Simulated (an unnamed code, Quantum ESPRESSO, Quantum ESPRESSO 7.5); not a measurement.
# NaF(001): dielectric constant from slabs in a field

How well do thin films like NaF(001), 5 layers screen a field, with the ions clamped and free?

Method: plane-wave DFT, PBE, GBRV ultrasoft pseudopotentials (geometry by the unnamed code with PAW datasets; geometry under PBE), in Quantum ESPRESSO 7.5.

## (1) Set-up

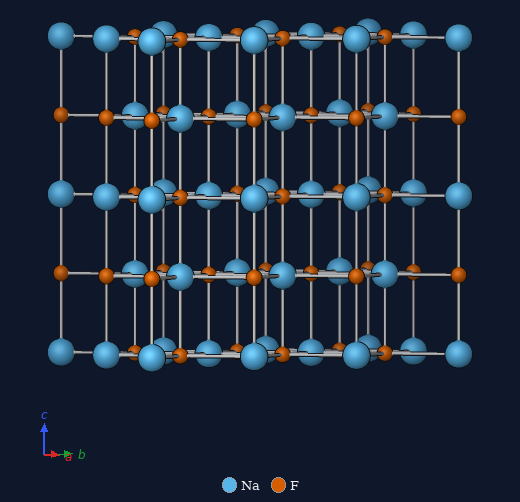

The cell as given, from the side, with the c axis up (sodium blue, fluorine orange). 2×3×1 cells are drawn. Some periodic images of atoms are drawn too.

The cell holds 10 atoms: 5 Na and 5 F. Cell: a = 3.323 Å, b = 3.323 Å, c = 25.400 Å, α = 90.0°, β = 90.0°, γ = 90.0°. It derives from NaF. Vacuum lies along c.

## (2) Geometry from the unnamed code, 5 layers

A relaxation in the unnamed code fixes the structure of this slab for the runs on it.

Contents of input.yaml:

```yaml
crystal:
  lattice:
    - [3.3234018716, 0.0, 0.0]
    - [0.0, 3.3234018716, 0.0]
    - [0.0, 0.0, 25.4]
  atoms:
    - { symbol: Na, position: [0.0, 0.0, 0.3149606299] }
    - { symbol: F, position: [0.5, 0.5, 0.3149606299] }
    - { symbol: Na, position: [0.5, 0.5, 0.407480315] }
    - { symbol: F, position: [0.0, 0.0, 0.407480315] }
    - { symbol: Na, position: [0.0, 0.0, 0.5] }
    - { symbol: F, position: [0.5, 0.5, 0.5] }
    - { symbol: Na, position: [0.5, 0.5, 0.592519685] }
    - { symbol: F, position: [0.0, 0.0, 0.592519685] }
    - { symbol: Na, position: [0.0, 0.0, 0.6850393701] }
    - { symbol: F, position: [0.5, 0.5, 0.6850393701] }
kpoints:
  mp_grid: { grid: [8, 8, 1] }
hamiltonian:
  xc: pbe
scf:
  occupations: { method: fixed }
  convergence: { dr2_threshold: 1.0e-09 }
efield:
  axis: 3
  dipole_correction: true
  ramp_position: 0.97
  ramp_width: 0.04
relax:
  f_tol: 0.003
output:
  write_potential: true
  write_density: true
  volumetric_format: npy
```

The run is started by

```sh
$ dft run input.yaml --threads 8 --pin off --max-ram 16384MiB --backend cpu --events-out ev --progress --plain --runs-dir out
```

Numbers of over 12 decimals in the logs are rounded to 6 here.

The log of the run:

```text
Engine: dft, aarch64-unknown-linux-gnu
Pseudopotentials: kind: paw
Pseudopotential: Na, paw, valence charge 9, recommended cutoff 420 eV (normal), Na.paw
Pseudopotential: F, paw, valence charge 7, recommended cutoff 420 eV (normal), F.paw
Functional definition: PBE
  parameter kappa = 0.804
  parameter beta = 0.066725
  exchange = pbe_x(kappa = kappa, mu = beta*pi^2/3)
  correlation = pbe_c(beta = beta)
Crystal: 10 atoms, lattice volume = 280.543 Å³
Basis set: ecut = 420 eV, 5525 PW (Γ), exchange–correlation on 48×48×360 points (8 copies of the dense FFT grid, shifted against one another)
Bands: 50, of which v1, the nominal top of the filled ones, is band 40 counted from 1 (39 counted from 0)
Symmetry: 8 space group operations
k-points: 15 of 64
Non-local potential: Na, projectors of the file, l = 0: 3, l = 1: 2, l = 2: 1
Non-local potential: F, projectors of the file, l = 0: 2, l = 1: 2, l = 2: 1
PAW form: soft (Blöchl's): semilocal exchange-correlation on the pseudo side does not see the compensation charge
PAW one-centre angular grid: Na, 110 points (default); XC on 64 Gauss nodes
PAW one-centre angular grid: F, 110 points (default); XC on 64 Gauss nodes
Initial density: superposition of atomic densities (neutral atoms: chi_scale 0, normalization atom), corrected by the library's trained network
Initial wavefunctions: pseudopotential atomic-orbital guess
Functional: x = pbe(κ = 0.804, μ = 0.219515), c = pbe(β = 0.066725)
SCF iter   1: F=—  HF=-11486.784401 eV  |F-HF|=—  |Δ(HF+E_count)|=         —  Δρ=4.90e-4  dr2=3.74e-3  ethr=1.77e-3  p=0.001 e·Å  D=6.26e-4 V/Å  ΔV_dip=-0.02 eV  dr2_dipole=9.40e-7  V_vac-E_F(+/−)=6.92/6.93 eV  ⟨swp⟩=4.9  Hψ=2350  notcnv=0  defer=107
efield: sawtooth ramp at fractional position 0.9700 (set: `efield.ramp_position`, or a place that a band, a saddle search or an elastic batch's reference lends), width 0.0400; the density the first Hamiltonian is built on has a dipole p = 0.001 e·Å; the dipole correction subtracts the counter field D = 6.26e-4 V/Å, which shifts the + side's vacuum level by -0.02 eV against the − side's; the planar-averaged density in the ramp window peaks in size at 5.4e-5 e/Å³
preconditioner: auto → Resta (q_TF=auto, 2.213 Å⁻¹)  ε∞=1.8  [insulator: Δε(μ)=5.599 eV  Ē_g=21.008 eV  n_scr=52 (ndim 8)  ℏωp=18.5 eV  f_vac=0.534  ε∞_Penn≈1.8  vacuum switching on, ρ_ref=3.2e-2 e/Å³]
SCF iter   2: F=—  HF=-11486.781188 eV  |F-HF|=—  |Δ(HF+E_count)|=   3.21e-3  Δρ=3.08e-4  dr2=5.91e-4  ethr=4.68e-6  p=0.000 e·Å  D=1.64e-4 V/Å  ΔV_dip=-0.00 eV  dr2_dipole=1.84e-8  V_vac-E_F(+/−)=6.79/6.79 eV  ⟨swp⟩=3.6  Hψ=1511  notcnv=0  defer=120
density mixer auto → msr1: gapped (density of states about μ 0.00 of a free-electron gas's, 52 screened modes)
SCF iter   3: F=—  HF=-11486.781497 eV  |F-HF|=—  |Δ(HF+E_count)|=   3.09e-4  Δρ=2.58e-4  dr2=1.39e-4  ethr=7.38e-7  p=0.000 e·Å  D=2.31e-5 V/Å  ΔV_dip=-0.00 eV  dr2_dipole=1.06e-10  V_vac-E_F(+/−)=6.68/6.68 eV  ⟨swp⟩=3.1  Hψ=1017  notcnv=0  defer=120
SCF iter   4: F=—  HF=-11486.781494 eV  |F-HF|=—  |Δ(HF+E_count)|=   2.38e-6  Δρ=6.53e-5  dr2=7.42e-6  ethr=1.73e-7  p=-0.000 e·Å  D=-2.11e-6 V/Å  ΔV_dip=0.00 eV  dr2_dipole=1.54e-10  V_vac-E_F(+/−)=6.66/6.66 eV  ⟨swp⟩=2.0  Hψ=1022  notcnv=0  defer=120
SCF iter   5: F=—  HF=-11486.781510 eV  |F-HF|=—  |Δ(HF+E_count)|=   1.61e-5  Δρ=1.50e-5  dr2=3.61e-7  ethr=9.28e-9  p=-0.000 e·Å  D=-8.56e-6 V/Å  ΔV_dip=0.00 eV  dr2_dipole=2.56e-10  V_vac-E_F(+/−)=6.65/6.65 eV  ⟨swp⟩=2.1  Hψ=952  notcnv=0  defer=120
SCF iter   6: F=—  HF=-11486.781558 eV  |F-HF|=—  |Δ(HF+E_count)|=   4.81e-5  Δρ=4.53e-6  dr2=3.32e-8  ethr=4.51e-10  p=-0.000 e·Å  D=-2.70e-6 V/Å  ΔV_dip=0.00 eV  dr2_dipole=3.25e-11  V_vac-E_F(+/−)=6.65/6.65 eV  ⟨swp⟩=2.2  Hψ=1196  notcnv=0  defer=119
SCF iter   7: F=—  HF=-11486.781559 eV  |F-HF|=—  |Δ(HF+E_count)|=   1.17e-7  Δρ=1.52e-6  dr2=3.50e-9  ethr=4.15e-11  p=-0.000 e·Å  D=-2.54e-7 V/Å  ΔV_dip=0.00 eV  dr2_dipole=3.83e-12  V_vac-E_F(+/−)=6.65/6.65 eV  ⟨swp⟩=2.2  Hψ=1006  notcnv=0  defer=120
SCF iter   8: F=-11486.781559 eV  HF=-11486.781559 eV  |F-HF|=1.13e-9  |Δ(HF+E_count)|=   7.17e-8  Δρ=3.92e-7  dr2=1.83e-10  ethr=1.25e-12  p=0.000 e·Å  D=1.04e-6 V/Å  ΔV_dip=-0.00 eV  dr2_dipole=1.23e-14  V_vac-E_F(+/−)=6.65/6.65 eV  ⟨swp⟩=7.0  Hψ=3683  notcnv=0
SCF 1 converged in 8 iterations: F = -11486.781559 eV  dr2 = 1.83e-10
  greatest PAW one-centre occupation: 0.999 electrons in one spin orbital (limit 2), on the Na atom at site 2 (counted from 0), in its partial waves of l = 0
relax step   1: F+E_penalty+E_count = -11486.78155868 eV  Δ(F+E_penalty+E_count) = +0.000e0 eV  max|allowed force component| = 9.269e-2 eV/Å  Δτ_max = 0.0000 Å  (8 SCF iters, accepted)
Initial density: handed on by an earlier stage of this run
Initial wavefunctions: those handed on with the density
iter 1 solved again at ethr=2.69e-6 eV; its pass at ethr=3.10e-3 eV (dr2=2.15e-3 eV) is discarded
SCF iter   1: F=—  HF=-11486.784409 eV  |F-HF|=—  |Δ(HF+E_count)|=         —  Δρ=3.80e-4  dr2=2.11e-3  ethr=2.69e-6  p=0.000 e·Å  D=1.80e-6 V/Å  ΔV_dip=-0.00 eV  dr2_dipole=1.87e-13  V_vac-E_F(+/−)=6.66/6.66 eV  ⟨swp⟩=2.4  Hψ=2106  notcnv=0  defer=120
efield: sawtooth ramp at fractional position 0.9700 (set: `efield.ramp_position`, or a place that a band, a saddle search or an elastic batch's reference lends), width 0.0400; the density the first Hamiltonian is built on has a dipole p = 0.000 e·Å; the dipole correction subtracts the counter field D = 1.80e-6 V/Å, which shifts the + side's vacuum level by -0.00 eV against the − side's; the planar-averaged density in the ramp window peaks in size at 1.1e-6 e/Å³
preconditioner: auto → Resta (q_TF=auto, 2.213 Å⁻¹)  ε∞=1.8  [insulator: Δε(μ)=5.649 eV  Ē_g=21.099 eV  n_scr=52 (ndim 8)  ℏωp=18.5 eV  f_vac=0.534  ε∞_Penn≈1.8  vacuum switching on, ρ_ref=3.2e-2 e/Å³]
SCF iter   2: F=—  HF=-11486.783740 eV  |F-HF|=—  |Δ(HF+E_count)|=   6.69e-4  Δρ=1.42e-4  dr2=3.32e-4  ethr=2.63e-6  p=0.000 e·Å  D=1.66e-6 V/Å  ΔV_dip=-0.00 eV  dr2_dipole=4.13e-14  V_vac-E_F(+/−)=6.74/6.74 eV  ⟨swp⟩=3.4  Hψ=952  notcnv=0  defer=120  κ⁻¹=1.0e0(r=1)
density mixer auto → broyden: gapped, where msr1 would fit the directions that read negative (density of states about μ 0.00 of a free-electron gas's, 52 screened modes)
SCF iter   3: F=—  HF=-11486.783635 eV  |F-HF|=—  |Δ(HF+E_count)|=   1.04e-4  Δρ=5.80e-5  dr2=7.30e-6  ethr=4.15e-7  p=0.000 e·Å  D=1.54e-6 V/Å  ΔV_dip=-0.00 eV  dr2_dipole=3.22e-15  V_vac-E_F(+/−)=6.79/6.79 eV  ⟨swp⟩=3.3  Hψ=973  notcnv=0  defer=120  κ⁻¹=1.8e-2(r=2)
[...]
SCF iter   4: F=—  HF=-11486.783782 eV  |F-HF|=—  |Δ(HF+E_count)|=   4.18e-5  Δρ=6.89e-6  dr2=7.73e-8  ethr=4.51e-10  p=0.000 e·Å  D=1.42e-6 V/Å  ΔV_dip=-0.00 eV  dr2_dipole=2.30e-15  V_vac-E_F(+/−)=6.80/6.80 eV  ⟨swp⟩=2.0  Hψ=948  notcnv=0  defer=60  κ⁻¹=2.1e-3(r=3)
SCF iter   5: F=—  HF=-11486.783782 eV  |F-HF|=—  |Δ(HF+E_count)|=   2.56e-8  Δρ=1.21e-6  dr2=1.20e-9  ethr=9.66e-11  p=0.000 e·Å  D=1.45e-6 V/Å  ΔV_dip=-0.00 eV  dr2_dipole=9.18e-15  V_vac-E_F(+/−)=6.80/6.80 eV  ⟨swp⟩=2.0  Hψ=901  notcnv=0  defer=60  κ⁻¹=5.4e-5(r=4)
SCF iter   6: F=-11486.783782 eV  HF=-11486.783782 eV  |F-HF|=5.46e-11  |Δ(HF+E_count)|=  4.87e-10  Δρ=3.43e-7  dr2=1.28e-10  ethr=1.25e-12  p=0.000 e·Å  D=1.49e-6 V/Å  ΔV_dip=-0.00 eV  dr2_dipole=2.41e-16  V_vac-E_F(+/−)=6.80/6.80 eV  ⟨swp⟩=6.1  Hψ=3493  notcnv=0
SCF 3 converged in 6 iterations: F = -11486.783782 eV  dr2 = 1.28e-10
relax step   3: F+E_penalty+E_count = -11486.78378185 eV  Δ(F+E_penalty+E_count) = -1.076e-4 eV  max|allowed force component| = 8.230e-3 eV/Å  Δτ_max = 0.0021 Å  (6 SCF iters, accepted)
[...]
relax step   4: F+E_penalty+E_count = -11486.78379905 eV  Δ(F+E_penalty+E_count) = -1.720e-5 eV  max|allowed force component| = 4.906e-3 eV/Å  Δτ_max = 0.0025 Å  (6 SCF iters, accepted)
SCF iter   1: F=—  HF=-11486.783760 eV  |F-HF|=—  |Δ(HF+E_count)|=         —  Δρ=2.35e-5  dr2=6.42e-6  ethr=4.62e-8  p=0.000 e·Å  D=1.33e-6 V/Å  ΔV_dip=-0.00 eV  dr2_dipole=1.75e-14  V_vac-E_F(+/−)=6.81/6.81 eV  ⟨swp⟩=2.1  Hψ=1247  notcnv=0  defer=106
efield: sawtooth ramp at fractional position 0.9700 (set: `efield.ramp_position`, or a place that a band, a saddle search or an elastic batch's reference lends), width 0.0400; the density the first Hamiltonian is built on has a dipole p = 0.000 e·Å; the dipole correction subtracts the counter field D = 1.33e-6 V/Å, which shifts the + side's vacuum level by -0.00 eV against the − side's; the planar-averaged density in the ramp window peaks in size at 1.4e-6 e/Å³
preconditioner: auto → Resta (q_TF=auto, 2.213 Å⁻¹)  ε∞=1.8  [insulator: Δε(μ)=5.655 eV  Ē_g=21.127 eV  n_scr=52 (ndim 8)  ℏωp=18.5 eV  f_vac=0.535  ε∞_Penn≈1.8  vacuum switching on, ρ_ref=3.2e-2 e/Å³]
SCF iter   2: F=—  HF=-11486.783804 eV  |F-HF|=—  |Δ(HF+E_count)|=   4.39e-5  Δρ=9.38e-6  dr2=9.86e-7  ethr=8.02e-9  p=0.000 e·Å  D=1.38e-6 V/Å  ΔV_dip=-0.00 eV  dr2_dipole=6.84e-15  V_vac-E_F(+/−)=6.80/6.80 eV  ⟨swp⟩=2.0  Hψ=1052  notcnv=0  defer=55  κ⁻¹=1.0e0(r=1)
density mixer auto → broyden: gapped, where msr1 would fit the directions that read negative (density of states about μ 0.00 of a free-electron gas's, 52 screened modes)
SCF iter   3: F=—  HF=-11486.783804 eV  |F-HF|=—  |Δ(HF+E_count)|=   4.00e-7  Δρ=3.72e-6  dr2=2.56e-8  ethr=1.23e-9  p=0.000 e·Å  D=1.43e-6 V/Å  ΔV_dip=-0.00 eV  dr2_dipole=9.43e-16  V_vac-E_F(+/−)=6.80/6.80 eV  ⟨swp⟩=2.0  Hψ=975  notcnv=0  defer=55  κ⁻¹=3.2e-2(r=2)
SCF iter   4: F=—  HF=-11486.783804 eV  |F-HF|=—  |Δ(HF+E_count)|=   6.06e-9  Δρ=1.89e-6  dr2=6.06e-9  ethr=3.19e-11  p=0.000 e·Å  D=1.42e-6 V/Å  ΔV_dip=-0.00 eV  dr2_dipole=2.53e-15  V_vac-E_F(+/−)=6.80/6.80 eV  ⟨swp⟩=2.0  Hψ=943  notcnv=0  defer=55  κ⁻¹=2.1e-3(r=3)
SCF iter   5: F=-11486.783804 eV  HF=-11486.783804 eV  |F-HF|=6.18e-11  |Δ(HF+E_count)|=   4.15e-9  Δρ=3.33e-7  dr2=9.74e-11  ethr=1.25e-12  p=0.000 e·Å  D=1.45e-6 V/Å  ΔV_dip=-0.00 eV  dr2_dipole=1.73e-17  V_vac-E_F(+/−)=6.80/6.80 eV  ⟨swp⟩=5.0  Hψ=3764  notcnv=0
SCF 5 converged in 5 iterations: F = -11486.783804 eV  dr2 = 9.74e-11
relax step   5: F+E_penalty+E_count = -11486.78380389 eV  Δ(F+E_penalty+E_count) = -4.842e-6 eV  max|allowed force component| = 2.121e-4 eV/Å  Δτ_max = 0.0006 Å  (5 SCF iters, accepted)
NSCF: frozen V_eff on 15 k-points
the band table was solved once a step of the walk had ended and its energy, with any forces and stress, was formed, with the checks that follow a solve (4065 applications of the Hamiltonian). They found nothing against the state; the energy, forces and stress were not computed again (output.eigenvalues in the input reference)
WARN: The output density's exchange-correlation potential varies sharply where the density is thin. Do not read a vacuum level from v_tot or v_xc, or from such a field of the output density. On a cell that repeats whose density bears no net charge and no dipole along the vacuum's axis use v_es (v_loc + v_h of the components); under efield.dipole_correction with no amplitude use v_es + v_field, which holds any externa [...]
SCF converged after 5 iterations
Stability not checked: this state was not tested for a lower state beside it, because the mixer in use, unlike msr1, does not test its closes by its own steps (another_mixer; see scf.mixing.algorithm and scf.lower_state_search)
Free energy (F): -11486.783804 eV
Harris-Foulkes:  -11486.783804 eV  (|F-HF|=6.18e-11)
Internal energy: -11486.783804 eV  (E = F + TS)
E sigma→0 (E₀):  -11486.783804 eV
Fermi energy:    -3.296988 eV
Dipole field:    D = 0.000001 V/Å  (p = 0.000002 e·Å, saw-weighted, corrected)
Work function:   Φ+ = 6.8024 eV   Φ− = 6.8024 eV
Levels:          The Fermi level and band energies are counted from a zero that moves with the ramp; work functions are not
--- Per-component energies (eV) ---
  E_band       = -1521.741118
  E_kinetic    = 1642.527661
  E_local      = -74654.929441  (includes V_loc(G=0)·N_el)
  E_nonlocal   = 942.702019
  E_hartree    = 35922.758455
  E_xc         = -599.880528
  E_vxc        = -769.365787  (∫ρ·V_xc dr)
  E_paw        = -2317.767827  (= ΣΔE_a)
  E_vpaw       = -528.202596  (= ΣTr[D̂ρ^β])
  E_aug_tail   = 0.010524  (compensation charges beyond the density's cutoff)
  E_efield     = 0.000000  (sawtooth field / dipole correction)
  E_vefield    = -0.000030  (∫n·V_field dr)
  E_ewald      = 27577.795333
  E_smearing   = -0.000000  (= −TS)
  E_closure    = -0.000000  (closes the sum)
  Σ components = -11486.783804   (vs F -11486.783804, Δ=0.00e0)
--- Forces (eV/Å), atoms counted from 1 ---
  atom   1  Na    -0.00000000     0.00000000    -0.00000276
  atom   2  F      0.00000000     0.00000000     0.00012309
  atom   3  Na    -0.00000000     0.00000000    -0.00021208
  atom   4  F      0.00000000     0.00000000     0.00014871
  atom   5  Na    -0.00000000     0.00000000    -0.00000001
  atom   6  F      0.00000000     0.00000000     0.00000001
  atom   7  Na    -0.00000000     0.00000000     0.00021207
  atom   8  F     -0.00000000     0.00000000    -0.00014870
  atom   9  Na    -0.00000000     0.00000000     0.00000275
  atom  10  F     -0.00000000     0.00000000    -0.00012306
  max |Σ_I F_I| component: 1.64e-8 eV/Å
--- Band table (eV; the first three rows and the last of 15) ---
  k-point 0: bands = [... 36 lower, -3.3104, -3.3104, -3.2970, -3.2970, 2.3588, 2.4608, 3.2948, 3.8425, ... 6 higher]
  k-point 1: bands = [... 36 lower, -3.4339, -3.3506, -3.3193, -3.3089, 2.6366, 2.7119, 3.5709, 4.0655, ... 6 higher]
  k-point 2: bands = [... 36 lower, -3.4316, -3.4259, -3.3417, -3.3374, 3.3712, 3.4086, 4.3480, 4.7201, ... 6 higher]
  k-point 14: bands = [... 36 lower, -3.7556, -3.7556, -3.4464, -3.4383, 8.4068, 8.4193, 9.0491, 9.0491, ... 6 higher]
--- Relaxed structure (5 steps of the walk, 5 accepted, 0 SCFs on fresh bases) ---
  F+E_penalty+E_count = -11486.78380389 eV   max|allowed force component| = 2.121e-4 eV/Å
  atoms:
    - { symbol: Na, position: [0, 0.0, 0.315644] }
    - { symbol: F, position: [0.5, 0.5, 0.314643] }
    - { symbol: Na, position: [0.5, 0.5, 0.407350] }
    - { symbol: F, position: [0, 0.0, 0.407508] }
    - { symbol: Na, position: [0, 0.0, 0.500000] }
    - { symbol: F, position: [0.5, 0.5, 0.500000] }
    - { symbol: Na, position: [0.5, 0.5, 0.592650] }
    - { symbol: F, position: [0, 0.0, 0.592492] }
    - { symbol: Na, position: [0, 0.0, 0.684356] }
    - { symbol: F, position: [0.5, 0.5, 0.685357] }
```

Elapsed: 7.4 s, on 8 threads of Arm Neoverse V2, shared host; peak memory 0.85 GiB; 55 s of CPU time.

The steps of the relaxation:

```tsv
step	energy less that of the first step (eV)	largest force component (eV/Å)
1	0.0000	0.0927
2	-0.0021	0.0252
3	-0.0022	0.0082
4	-0.0022	0.0049
5	-0.0022	0.0002
```

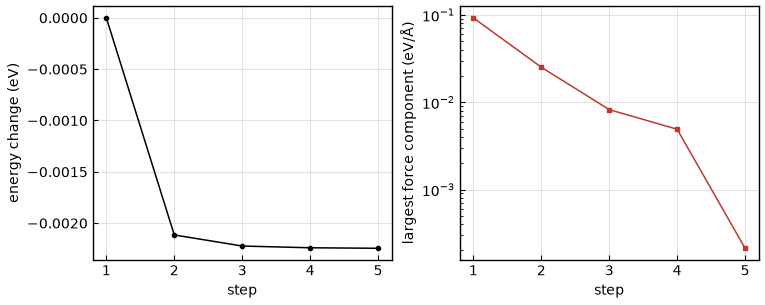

Energy and largest force along the relaxation.

The atoms that moved most (Å):

```tsv
atom	dx	dy	dz	length
Na9	0.000	0.000	-0.017	0.017
Na1	0.000	0.000	0.017	0.017
F10	0.000	0.000	0.008	0.008
F2	0.000	0.000	-0.008	0.008
```

Final coordinates:

```cif
data_structure
_symmetry_space_group_name_H-M 'P 1'
_symmetry_Int_Tables_number 1
_cell_length_a 3.3234
_cell_length_b 3.3234
_cell_length_c 25.4000
_cell_angle_alpha 90.000
_cell_angle_beta 90.000
_cell_angle_gamma 90.000
_cell_volume 280.54
loop_
_atom_site_label
_atom_site_type_symbol
_atom_site_fract_x
_atom_site_fract_y
_atom_site_fract_z
_atom_site_occupancy
Na1 Na 0.00000 0.00000 0.31564 1
F2 F 0.50000 0.50000 0.31464 1
Na3 Na 0.50000 0.50000 0.40735 1
F4 F 0.00000 0.00000 0.40751 1
Na5 Na 0.00000 0.00000 0.50000 1
F6 F 0.50000 0.50000 0.50000 1
Na7 Na 0.50000 0.50000 0.59265 1
F8 F 0.00000 0.00000 0.59249 1
Na9 Na 0.00000 0.00000 0.68436 1
F10 F 0.50000 0.50000 0.68536 1
```

Numbers from this step:

| Quantity | Value |
| --- | --- |
| free energy | -11486.7838 eV |
| gap by band count | 5.656 eV |
| symmetry operations | 8 |
| dipole along the normal | 2.26e-6 e·Å |
| valence top, on the run's zero | -3.297 eV |
| vacuum level at the upper face over the valence top of the mesh | 6.802 eV |
| vacuum level at the lower face over the valence top of the mesh | 6.802 eV |

(Continued in part 2 of 7.)

[Logs are printed without paths, hosts, clocks, repeated set-up lines and the standing remarks that a program may print on its own settings, such as how far it seeks lower states.]

[Hosts, paths, dates, database ids (printed as entryN), source tags and the programs' standing remarks are cut or masked in the printed files.]

[Maps of the electrostatic potential energy from the unnamed code leave out the sawtooth potential of an applied field or a dipole correction, so their vacuum need not be flat; planar profiles and work functions include it.]
